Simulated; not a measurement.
GaPH$_{6}$: several calculations on one system

**1. Relaxation**

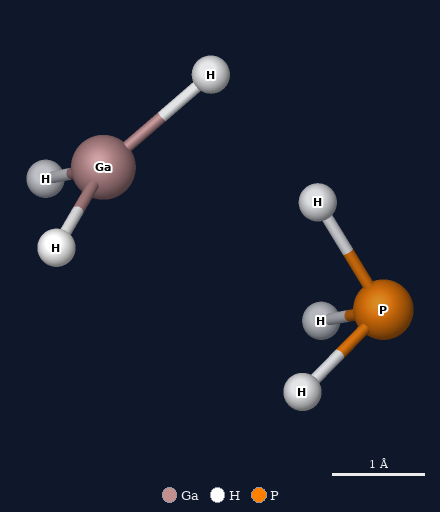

Starting structure of GaPH6. Style: ball-and-stick. Shown from a free direction.

The run was meant to prepare an end point of a later path (reaction) calculation, from a guessed geometry; whether the relaxed structure still is that end point isn't judged here.

Theory: RKS PBE0/def2-SVP.

Input file:
```yaml
crystal:
  periodic: [false, false, false]
  atoms:
    - { symbol: Ga, position_ang: [0.00493, 0.21282, 0.012381] }
    - { symbol: H, position_ang: [-0.066378, 0.292562, 1.579511] }
    - { symbol: H, position_ang: [1.402659, 0.25821, -0.700621] }
    - { symbol: H, position_ang: [-1.32215, 0.075944, -0.814318] }
    - { symbol: P, position_ang: [0.159817, -2.988864, 1.382681] }
    - { symbol: H, position_ang: [-0.645975, -3.002405, 0.202591] }
    - { symbol: H, position_ang: [1.383355, -2.87955, 0.653919] }
    - { symbol: H, position_ang: [0.033042, -1.577918, 1.587257] }
basis:
  gaussian: { orbitals: def2-SVP }
hamiltonian:
  xc: pbe0
relax:
  f_tol: 0.03
  max_steps: 50
```

Run as
```bash
dft run input.yaml --threads 1 --pin off --max-ram 2048MiB --backend cpu --events-out ev --progress --plain --runs-dir out
```

Q: Predict the outcome.

A: H2 moves most after the best rigid fit: 0.48 Å. By element the largest moves are H 0.48 Å, P 0.20 Å, Ga 0.13 Å. Near-neighbour distances that change, for instance: Ga1–P5 3.486 → 3.341 Å, P5–H8 1.431 → 1.435 Å. After 6 geometry steps the energy has fallen by 11.8 kJ/mol. The largest force component goes from 0.39 to 0.0053 eV/Å. Cost: 24 s on 1 thread of Arm Neoverse V1, on a shared host, peak memory 0.16 GiB.

The structure at the end:

```xyz
8

Ga    0.0242    0.1132    0.0952
H    -0.0777    0.7642    1.5239
H     1.4297   -0.0520   -0.5879
H    -1.2882   -0.2177   -0.7037
P     0.1926   -3.0371    1.1962
H    -0.6695   -2.7981    0.0834
H     1.3724   -2.6303    0.5038
H    -0.0343   -1.7513    1.7925
```

The end point in the same view:

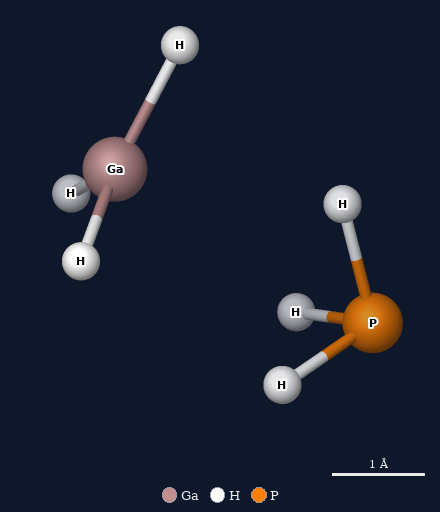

**2. Relaxation**

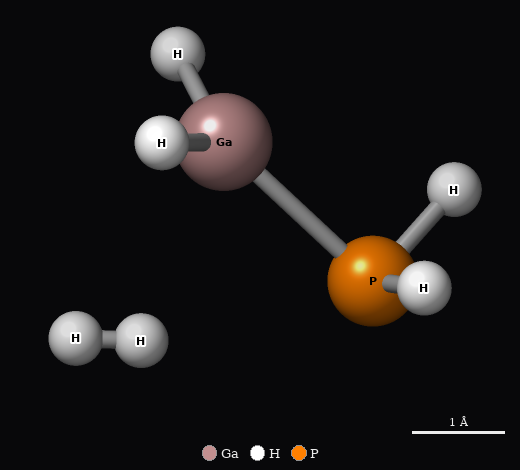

This is the input geometry for a relaxation of GaPH$_{6}$. A ball-and-stick model, seen face on.

The run was meant to prepare an end point of a later path (reaction) calculation, from a guessed geometry; whether the relaxed structure still is that end point isn't judged here.

The calculation used RKS PBE0/def2-SVP.

Input file:
```yaml
crystal:
  periodic: [false, false, false]
  atoms:
    - { symbol: Ga, position_ang: [0.062862, -0.634528, -0.295404] }
    - { symbol: H, position_ang: [0.019311, 0.307564, 2.309358] }
    - { symbol: H, position_ang: [1.3798, 0.188569, -0.498422] }
    - { symbol: H, position_ang: [-1.333509, -0.058651, -0.727077] }
    - { symbol: P, position_ang: [0.091003, -2.648912, 0.811653] }
    - { symbol: H, position_ang: [-0.630191, -3.320424, -0.22009] }
    - { symbol: H, position_ang: [1.381449, -3.04635, 0.36305] }
    - { symbol: H, position_ang: [-0.021424, -0.396468, 2.160332] }
basis:
  gaussian: { orbitals: def2-SVP }
hamiltonian:
  xc: pbe0
relax:
  f_tol: 0.03
  max_steps: 50
```

Command:
```bash
dft run input.yaml --threads 1 --pin off --max-ram 2048MiB --backend cpu --events-out ev --progress --plain --runs-dir out
```

Where does the relaxation end?

Answer. The largest move after the best rigid fit is that of H2, 0.45 Å. Largest moves by element: H 0.45 Å, P 0.27 Å, Ga 0.23 Å. Some distances before and after: H2–H8 0.721 → 0.766 Å, Ga1–P5 2.299 → 2.327 Å, P5–H7 1.423 → 1.427 Å. Over 7 geometry steps the energy falls by 3.22 kcal/mol. The largest force component goes from 1.8 to 0.015 eV/Å. Cost: 25 s on 1 thread of Arm Neoverse V1, with other jobs on the host, peak memory 0.16 GiB.

The structure at the end:

```xyz
8

Ga    0.1086   -0.6917   -0.0777
H    -0.0250    0.5980    1.9715
H     1.4301    0.1403   -0.2394
H    -1.2893   -0.0980   -0.4780
P     0.2253   -2.8716    0.7284
H    -0.6806   -3.3961   -0.2423
H     1.4017   -3.2020   -0.0096
H    -0.2214   -0.0880    2.2506
```

The end point in the same view:

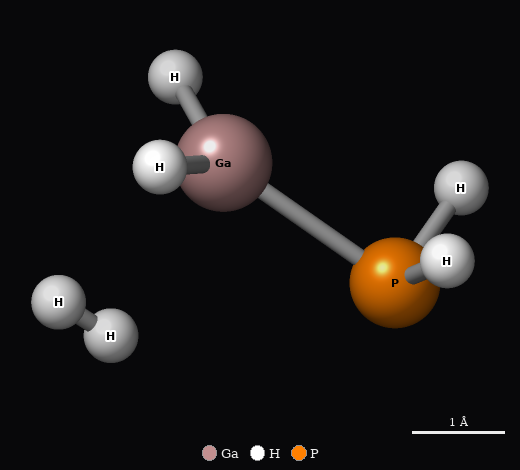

Limits of the set-up: the start holds two separate molecules, 2.5 Å apart at their closest, whose relative position is a soft coordinate and is computed without a dispersion correction.

**3. Path**

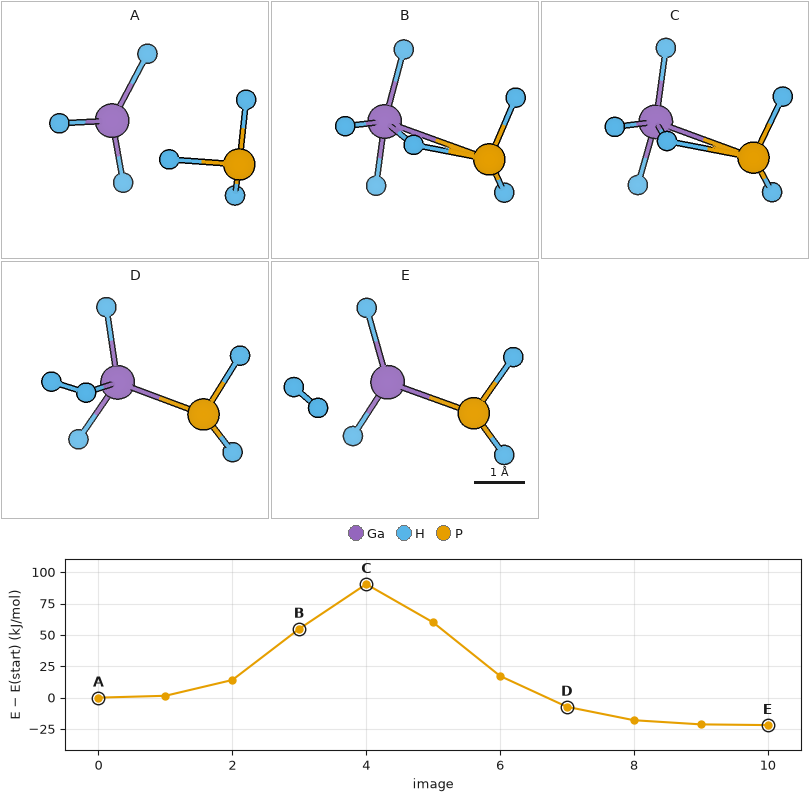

A nudged-elastic-band calculation for GaPH$_{6}$, made up at the start of GaH$_{3}$ and PH₃. Images are numbered from 0 (start) to 10 (end). Frames A to E are images 0, 3, 4, 7, 10. A ball-and-stick model, seen at a tilt.

These are results of RKS PBE0/def2-SVP, not measurements. Set-up: 9 movable images; climbing image; force threshold 0.05 eV/Å; iteration limit 51; starting path through a guess of the saddle point.

Question: Read off the barrier and say what moves.

Answer: The energy climbs by 90.4 kJ/mol to image 4 and then falls by 112.3 kJ/mol, so the end point sits at −21.9 kJ/mol. Breaking: Ga–H (1.57 → 2.42 Å), H–P (1.44 → 3.20 Å). Forming: Ga–P (3.34 → 2.33 Å), H–H (2.53 → 0.77 Å). The band is converged. At the top, the vibrational analysis gives one imaginary mode (1176i cm⁻¹), as a transition state must have.

Limits of the set-up: the start holds two separate molecules, 2.5 Å apart at their closest, whose relative position is a soft coordinate and is computed without a dispersion correction.

Cost: 3.7 min on 1 thread of Arm Neoverse V1 (shared host), peak memory 0.16 GiB.
